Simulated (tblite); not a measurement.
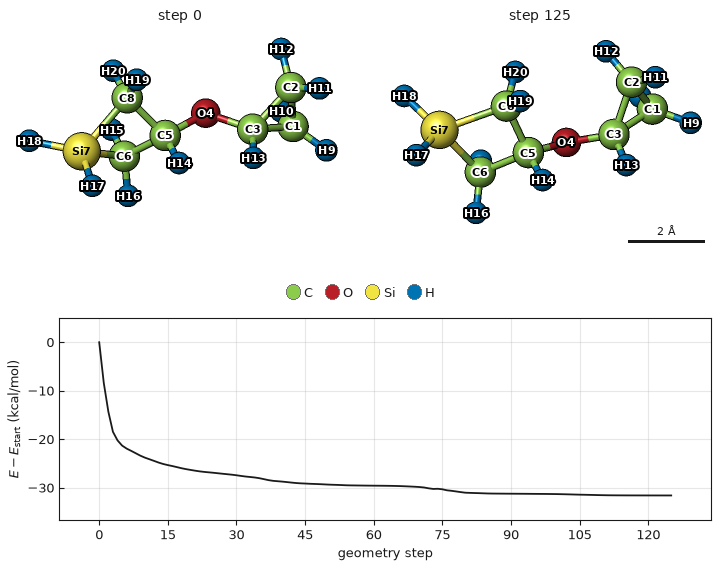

First and last geometry of a relaxation of C$_{6}$H$_{12}$OSi, with the history of the run. The picture is a ball-and-stick view, seen from a free direction.

The calculation used GFN2-xTB geometry optimisation, gas phase (tblite). 

**Read the history and describe the run.**

It converged. The largest move after the best rigid fit is that of H18, 1.36 Å. By element the largest moves are H 1.36 Å, O 0.84 Å, Si 0.60 Å, C 0.60 Å. Some distances before and after: Si7–C8 1.865 → 1.909 Å, C1–H10 1.122 → 1.078 Å, C5–C8 1.509 → 1.548 Å, C8–H20 1.126 → 1.088 Å. Bond angles that change, for instance: C6–C5–C8 87.8° → 99.6°, Si7–C6–H16 109.4° → 120.4°, H15–C6–H16 116.6° → 107.8°. Among other motions, torsion angles change about C3–O4 by about 50°, O4–C5 by about 40°, C5–C8 by about 30°. The energy falls by 31.6 kcal/mol in 125 geometry steps.

Time and hardware: the GFN2-xTB geometry optimisation behind this (20 atoms in its input) took 1.2 s of wall time on one thread of Intel Xeon Platinum 8488C, with a peak memory of 0.18 GiB. The host was shared, so the time is rough.
